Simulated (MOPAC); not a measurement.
Excited-state calculation, with input and output: C$_{4}$HF$_{5}$

C$_{4}$HF$_{5}$, SMILES FC=C(F)C(F)=C(F)F, computed with RM1, RHF (MOPAC 23.2.5).

The geometry: force field.

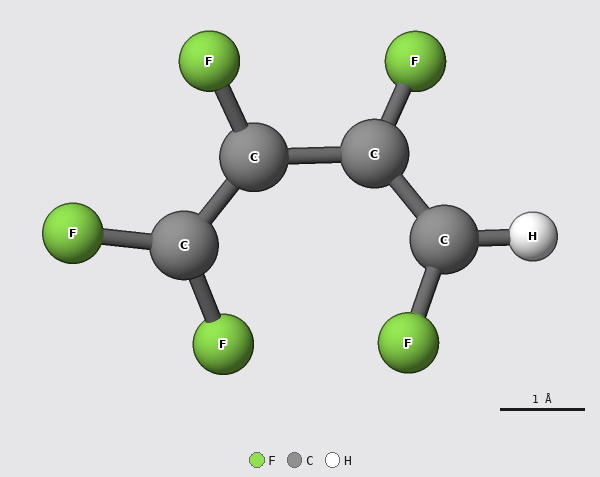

Figure 1. The structure as given in the input (ball-and-stick view, seen at a tilt). Bond lengths as drawn: C–C 1.34 to 1.45 Å, C–F 1.28 to 1.37 Å and C–H 1.07 Å.

## Key numbers

| quantity | value |
| --- | --- |
| outcome | converged |
| heat of formation | −184.74 kcal/mol |
| basis functions | 37 |
| HOMO | −10.18 eV |
| LUMO | −0.99 eV |
| dipole moment | 1.60 D |
| hardware | 1 thread of Arm Neoverse N1, 98 GiB of memory available, shared host |
| peak memory | 0.12 GiB |

MOPAC's energies along a path are heats of formation.

## Input file (c4hf5.mop)
```
ITRY=80 GEO-OK MECI C.I.=(7,4) 1SCF DAMP=0.2 PECI SINGLET PULAY PL RM1 AUX(PRECISION=6) THREADS=1
C4HF5 charge 0

F     0.000000  0    0.000000  0    0.000000  0   0   0   0
C     1.369674  1    0.000000  0    0.000000  0   1   0   0
C     1.338875  1  122.705500  1    0.000000  0   2   1   0
F     1.280417  1  118.099400  1 -177.365920  1   3   2   1
C     1.450789  1  116.566750  1 -177.495610  1   3   4   2
F     1.343444  1  114.210570  1  -36.666740  1   5   3   4
C     1.368139  1  118.303270  1 -179.517980  1   5   6   3
F     1.369800  1  121.334790  1  177.445290  1   7   5   6
F     1.363027  1  118.733630  1   -2.261200  1   7   5   6
H     1.065091  1  125.181110  1    3.518500  1   2   3   4
```

Command:
```bash
mopac c4hf5.mop
```

## What the program printed
```
MOPAC v23.2.5
RM1 CALCULATION RESULTS

 *  RM1        - The RM1 Hamiltonian to be used
 *  GEO-OK     - OVERRIDE INTERATOMIC DISTANCE AND OTHER SAFETY CHECKS
 *  SINGLET    - SPIN STATE DEFINED AS A SINGLET
 *  C.I.=(N,M) - 4 DOUBLY FILLED LEVELS USED IN A C.I. INVOLVING 7 M.O.'S
 *  PULAY      - PULAY'S METHOD TO BE USED IN SCF
 *  1SCF       - DO 1 SCF AND THEN STOP
 *  PECI       - SINGLE AND PAIRED ELECTRON EXCITATIONS ONLY
 *  THREADS=1  - MULTI-THREADING NOT USED
 *  ITRY=      - DO A MAXIMUM OF    80 ITERATIONS FOR SCF
 *  DAMP=      - DAMP SCF OSCILLATIONS USING DAMP=  0.20
 *  AUX        - OUTPUT AUXILIARY INFORMATION
 *  MECI       - M.E.C.I. WORKING TO BE PRINTED
 *  PL         - MONITOR CONVERGENCE IN DENSITY MATRIX
ITRY=80 GEO-OK MECI C.I.=(7,4) 1SCF DAMP=0.2 PECI SINGLET PULAY PL RM1 AUX(PRECISION=6) THREADS=1
 C4HF5 charge 0

  ATOM    CHEMICAL      BOND LENGTH      BOND ANGLE     TWIST ANGLE
 NUMBER    SYMBOL       (ANGSTROMS)      (DEGREES)       (DEGREES)
   (I)                     NA:I           NB:NA:I       NC:NB:NA:I       NA    NB    NC
     1       F          0.00000000       0.0000000       0.0000000        0     0     0
     2       C          1.36967400  *    0.0000000       0.0000000        1     0     0
     3       C          1.33887500  *  122.7055000  *    0.0000000        2     1     0
     4       F          1.28041700  *  118.0994000  * -177.3659200  *     3     2     1
     5       C          1.45078900  *  116.5667500  * -177.4956100  *     3     4     2
     6       F          1.34344400  *  114.2105700  *  -36.6667400  *     5     3     4
     7       C          1.36813900  *  118.3032700  * -179.5179800  *     5     6     3
     8       F          1.36980000  *  121.3347900  *  177.4452900  *     7     5     6
     9       F          1.36302700  *  118.7336300  *   -2.2612000  *     7     5     6
    10       H          1.06509100  *  125.1811100  *    3.5185000  *     2     3     4

          CARTESIAN COORDINATES

    NO.       ATOM           X           Y           Z

     1         F          0.0000      0.0000      0.0000
     2         C          1.3697      0.0000      0.0000
     3         C          2.0931      1.1266      0.0000
     4         F          3.3684      1.0244     -0.0519
     5         C          1.5493      2.4716     -0.0023
     6         F          2.2839      3.3640      0.6825
     7         C          0.4087      2.9075     -0.6194
     8         F         -0.3589      2.0626     -1.3766
     9         F          0.0432      4.2126     -0.4748
    10         H          1.7705     -0.9867      0.0134

           Empirical Formula: C4 H F5  =    10 atoms

      MOLECULAR POINT GROUP   :   C1

 SINGLET STATE CALCULATION

      RHF CALCULATION, NO. OF DOUBLY OCCUPIED LEVELS = 26

 ITERATION   1 PLS= 0.100E+01 0.000E+00 ENERGY     5597.750396 DELTAE 5497.7503959
 ITERATION   2 PLS= 0.111E+01 0.000E+00 ENERGY      -29.565772 DELTAE-5627.3161683
 ITERATION   3 PLS= 0.153E+00 0.000E+00 ENERGY     -143.819018 DELTAE -114.2532453
 ITERATION   4 PLS= 0.806E-01 0.000E+00 ENERGY     -207.495488 DELTAE  -63.6764708
 ITERATION   5 PLS= 0.106E-01 0.000E+00 ENERGY     -178.818565 DELTAE   28.6769232
 ITERATION   6 PLS= 0.546E-02 0.000E+00 ENERGY     -179.336535 DELTAE   -0.5179700
 ITERATION   7 PLS= 0.382E-02 0.000E+00 ENERGY     -180.186532 DELTAE   -0.8499967
 ITERATION   8 PLS= 0.720E-05 0.000E+00 ENERGY     -179.706047 DELTAE    0.4804848
 ITERATION   9 PLS= 0.251E-05 0.000E+00 ENERGY     -179.715447 DELTAE   -0.0093998
 ITERATION  10 PLS= 0.612E-06 0.000E+00 ENERGY     -179.719084 DELTAE   -0.0036373
 ITERATION  11 PLS= 0.196E-07 0.000E+00 ENERGY     -179.719171 DELTAE   -0.0000870
                           AFTER MECI, ENERGY    -184.7449709

 -------------------------------------------------------------------------------
 ITRY=80 GEO-OK MECI C.I.=(7,4) 1SCF DAMP=0.2 PECI SINGLET PULAY PL RM1 AUX(PRECISION=6) THREADS=1
 C4HF5 charge 0

     1SCF WAS SPECIFIED, SO BFGS WAS NOT USED
     SCF FIELD WAS ACHIEVED

                              RM1 CALCULATION

          FINAL HEAT OF FORMATION =       -184.74497 KCAL/MOL =    -772.97296 KJ/MOL

          COSMO AREA              =        137.51 SQUARE ANGSTROMS
          COSMO VOLUME            =        128.35 CUBIC ANGSTROMS

          IONIZATION POTENTIAL    =         10.175677 EV          STATE:   1 SINGLET A
          HOMO LUMO ENERGIES (EV) =        -10.176 -0.995
          NO. OF FILLED LEVELS    =         26
          MOLECULAR WEIGHT        =        144.0439         POINT GROUP:  C1

          MOLECULAR DIMENSIONS (Angstroms)

            Atom       Atom       Distance
            H    10    F     9     5.50041
            F     8    F     6     3.58754
            F     1    F     4     2.09556

          SCF CALCULATIONS        =          1

          WALL-CLOCK TIME         =      0.020 SECONDS
          COMPUTATION TIME        =      0.019 SECONDS

  ATOM    CHEMICAL      BOND LENGTH      BOND ANGLE     TWIST ANGLE
 NUMBER    SYMBOL       (ANGSTROMS)      (DEGREES)       (DEGREES)
   (I)                     NA:I           NB:NA:I       NC:NB:NA:I       NA    NB    NC
     1       F          0.00000000       0.0000000       0.0000000        0     0     0
     2       C          1.36967400  *    0.0000000       0.0000000        1     0     0
     3       C          1.33887500  *  122.7055000  *    0.0000000        2     1     0
     4       F          1.28041700  *  118.0994000  * -177.3659200  *     3     2     1
     5       C          1.45078900  *  116.5667500  * -177.4956100  *     3     4     2
     6       F          1.34344400  *  114.2105700  *  -36.6667400  *     5     3     4
     7       C          1.36813900  *  118.3032700  * -179.5179800  *     5     6     3
     8       F          1.36980000  *  121.3347900  *  177.4452900  *     7     5     6
     9       F          1.36302700  *  118.7336300  *   -2.2612000  *     7     5     6
    10       H          1.06509100  *  125.1811100  *    3.5185000  *     2     3     4

                             CARTESIAN COORDINATES

   1    F        0.000000000     0.000000000     0.000000000
   2    C        1.369674000     0.000000000     0.000000000
   3    C        2.093096409     1.126608310     0.000000000
   4    F        3.368373882     1.024429190    -0.051908472
   5    C        1.549304806     2.471626615    -0.002274500
   6    F        2.283880103     3.364033265     0.682452662
   7    C        0.408700856     2.907477673    -0.619413711
   8    F       -0.358935581     2.062598992    -1.376557261
   9    F        0.043171143     4.212585308    -0.474760007
  10    H        1.770530422    -0.986687596     0.013437096

           Empirical Formula: C4 H F5  =    10 atoms

      MOLECULAR POINT GROUP   :   C1

                  EIGENVALUES
 -44.01708 -42.92776 -42.33569 -41.89770 -41.68198 -33.03076 -29.52019 -25.09243
 -22.42409 -20.99228 -20.52088 -19.61166 -19.22961 -18.89953 -18.53806 -17.80416
 -17.58115 -17.39653 -17.14313 -17.08175 -16.87844 -16.50652 -15.36995 -13.86220
 -11.63894 -10.17568  -0.99544   0.31162   1.24264   2.29172   2.88777   3.09244
   3.41966   3.73698   4.28781   4.56372   5.17638

              NET ATOMIC CHARGES AND DIPOLE CONTRIBUTIONS

  ATOM NO.   TYPE          CHARGE      No. of ELECS.   s-Pop       p-Pop
    1          F          -0.160533        7.1605     1.92262     5.23791
    2          C           0.047594        3.9524     1.17932     2.77308
    3          C           0.116358        3.8836     1.13022     2.75343
    4          F          -0.121415        7.1214     1.89358     5.22783
    5          C           0.050034        3.9500     1.14863     2.80133
    6          F          -0.129296        7.1293     1.91540     5.21390
    7          C           0.303090        3.6969     1.14370     2.55321
    8          F          -0.128027        7.1280     1.92541     5.20261
    9          F          -0.129795        7.1298     1.92339     5.20641
   10          H           0.151991        0.8480     0.84801
 DIPOLE           X         Y         Z       TOTAL
 POINT-CHG.     0.554    -1.845    -0.144     1.932
 HYBRID        -0.185     0.302    -0.033     0.355
 SUM            0.369    -1.543    -0.177     1.597

          ATOMIC ORBITAL ELECTRON POPULATIONS

     Atom    s        px        py        pz
    1  F   1.92262   1.30427   1.98347   1.95017
    2  C   1.17932   0.77195   0.97335   1.02778
    3  C   1.13022   0.77980   0.89697   1.07666
    4  F   1.89358   1.32630   1.96314   1.93840
    5  C   1.14863   0.91673   0.86555   1.01906
    6  F   1.91540   1.75908   1.67591   1.77891
    7  C   1.14370   0.87614   0.74142   0.93566
    8  F   1.92541   1.76544   1.68716   1.75002
    9  F   1.92339   1.92689   1.33201   1.94751
   10  H   0.84801

          MULTI-ELECTRON CONFIGURATION INTERACTION CALCULATION

          COMPONENT OF SPIN  =  0.0

           NO OF CONFIGURATIONS CONSIDERED = 37

 CONFIGURATIONS CONSIDERED IN C.I.
 M.O. NUMBER :        23  24  25  26  27  28  29
          ENERGY

              1        1   1   1   1   0   0   0
          0.0000       1   1   1   1   0   0   0

              2        1   1   1   1   0   0   0
          3.1716       1   1   1   0   1   0   0

              3        1   1   1   1   0   0   0
          4.4395       1   1   1   0   0   1   0

              4        1   1   1   1   0   0   0
          4.7840       1   1   1   0   0   0   1

              5        1   1   1   1   0   0   0
          4.7547       1   1   0   1   1   0   0

              6        1   1   1   1   0   0   0
          5.4174       1   1   0   1   0   1   0

              7        1   1   1   1   0   0   0
          6.4392       1   1   0   1   0   0   1

              8        1   1   1   1   0   0   0
          6.7987       1   0   1   1   1   0   0

              9        1   1   1   1   0   0   0
          7.5891       1   0   1   1   0   1   0

             10        1   1   1   1   0   0   0
          9.4913       1   0   1   1   0   0   1

             11        1   1   1   1   0   0   0
          8.3742       0   1   1   1   1   0   0

             12        1   1   1   1   0   0   0
          9.6921       0   1   1   1   0   1   0

             13        1   1   1   1   0   0   0
         10.5712       0   1   1   1   0   0   1

             14        1   1   1   0   1   0   0
          3.1716       1   1   1   1   0   0   0

             15        1   1   1   0   1   0   0
          6.4945       1   1   1   0   1   0   0

             16        1   1   1   0   0   1   0
          4.4395       1   1   1   1   0   0   0

             17        1   1   1   0   0   1   0
          9.1759       1   1   1   0   0   1   0

             18        1   1   1   0   0   0   1
          4.7840       1   1   1   1   0   0   0

             19        1   1   1   0   0   0   1
         11.5790       1   1   1   0   0   0   1

             20        1   1   0   1   1   0   0
          4.7547       1   1   1   1   0   0   0

             21        1   1   0   1   1   0   0
         10.0770       1   1   0   1   1   0   0

             22        1   1   0   1   0   1   0
          5.4174       1   1   1   1   0   0   0

             23        1   1   0   1   0   1   0
         11.0560       1   1   0   1   0   1   0

             24        1   1   0   1   0   0   1
          6.4392       1   1   1   1   0   0   0

             25        1   1   0   1   0   0   1
         15.5120       1   1   0   1   0   0   1

             26        1   0   1   1   1   0   0
          6.7987       1   1   1   1   0   0   0

             27        1   0   1   1   1   0   0
         15.3020       1   0   1   1   1   0   0

             28        1   0   1   1   0   1   0
          7.5891       1   1   1   1   0   0   0

             29        1   0   1   1   0   1   0
         16.1628       1   0   1   1   0   1   0

             30        1   0   1   1   0   0   1
          9.4913       1   1   1   1   0   0   0

             31        1   0   1   1   0   0   1
         23.3147       1   0   1   1   0   0   1

             32        0   1   1   1   1   0   0
          8.3742       1   1   1   1   0   0   0

             33        0   1   1   1   1   0   0
         18.3450       0   1   1   1   1   0   0

             34        0   1   1   1   0   1   0
          9.6921       1   1   1   1   0   0   0

             35        0   1   1   1   0   1   0
         21.2968       0   1   1   1   0   1   0

             36        0   1   1   1   0   0   1
         10.5712       1   1   1   1   0   0   0

             37        0   1   1   1   0   0   1
         24.2704       0   1   1   1   0   0   1

  STATE       ENERGY (EV)        Q.N.  SPIN   SYMMETRY              POLARIZATION
         ABSOLUTE     RELATIVE                                X           Y           Z

    1+   -0.217938    0.000000     1+  SINGLET     A
    2     1.554775    1.772713     1   TRIPLET     A
    3     2.148581    2.366520     2   TRIPLET     A
    4     3.673169    3.891107     2   SINGLET     A         0.0686      0.3299      0.0763
    5     3.763812    3.981750     3   TRIPLET     A
    6     3.961139    4.179078     3   SINGLET     A         0.0255      0.4535      0.0783
    7     4.251210    4.469148     4   SINGLET     A         0.0065      0.0003      0.0000
    8     5.292614    5.510552     4   TRIPLET     A
    9     5.509309    5.727247     5   SINGLET     A         1.1085      0.2203      0.1057
   10     5.689555    5.907493     5   TRIPLET     A
   11     6.058997    6.276935     6   SINGLET     A         0.0245      0.0007      0.0023
   12     6.216103    6.434041     6   TRIPLET     A
   13     6.374609    6.592547     7   SINGLET     A         0.0007      0.0005      0.0011
   14     6.616059    6.833997     8   SINGLET     A         0.0002      0.0017      0.0001
   15     7.117813    7.335751     7   TRIPLET     A
   16     7.125182    7.343120     8   TRIPLET     A
   17     7.228676    7.446615     9   SINGLET     A         0.0023      0.0054      0.0014
   18     7.258162    7.476100    10   SINGLET     A         0.0210      0.0027      0.0018
   19     8.799071    9.017009     9   TRIPLET     A
   20     9.026568    9.244506    11   SINGLET     A         0.0009      0.0019      0.0005
   21     9.031689    9.249628    10   TRIPLET     A
   22     9.046882    9.264820    12   SINGLET     A         0.0580      0.0033      0.0144
   23     9.160886    9.378825    13   SINGLET     A         0.1381      0.0857      0.0192
   24     9.744148    9.962086    14   SINGLET     A         0.0305      0.0000      0.0037
   25     9.923583   10.141521    11   TRIPLET     A
   26     9.998000   10.215938    15   SINGLET     A         0.0042      0.0059      0.0139
   27    11.047234   11.265172    12   TRIPLET     A
   28    11.165622   11.383560    16   SINGLET     A         0.0341      0.0108      0.0056
   29    11.185840   11.403779    17   SINGLET     A         0.0106      0.0022      0.0023
   30    13.018452   13.236390    18   SINGLET     A         0.0009      0.0000      0.0002
   31    13.559063   13.777001    19   SINGLET     A
   32    16.114939   16.332877    20   SINGLET     A         0.0001      0.0000      0.0000
   33    16.800813   17.018751    21   SINGLET     A
   34    18.283466   18.501404    22   SINGLET     A
   35    22.163204   22.381142    23   SINGLET     A         0.0000      0.0001      0.0000
   36    22.474171   22.692109    24   SINGLET     A         0.0000      0.0001      0.0000
   37    25.466360   25.684298    25   SINGLET     A         0.0000      0.0001      0.0000
           The "+" symbol indicates the root used.

 *                    *
 * JOB ENDED NORMALLY *
 *                    *

 TOTAL JOB TIME:             0.04 SECONDS

 == MOPAC DONE ==
```

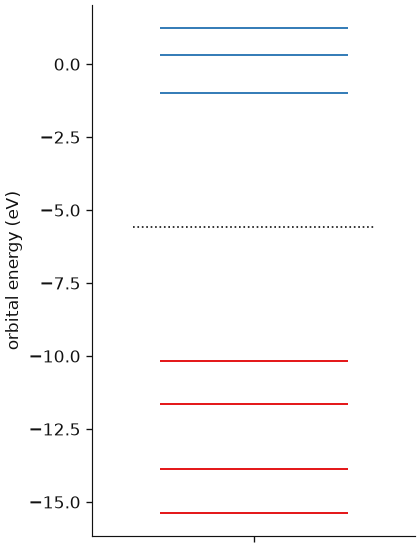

Figure 2. Orbital energies near the frontier; the dotted line parts filled from empty levels, and levels within 0.02 eV of each other stand side by side. Highest filled −10.18 eV, lowest empty −1.00 eV, 9.18 eV apart.
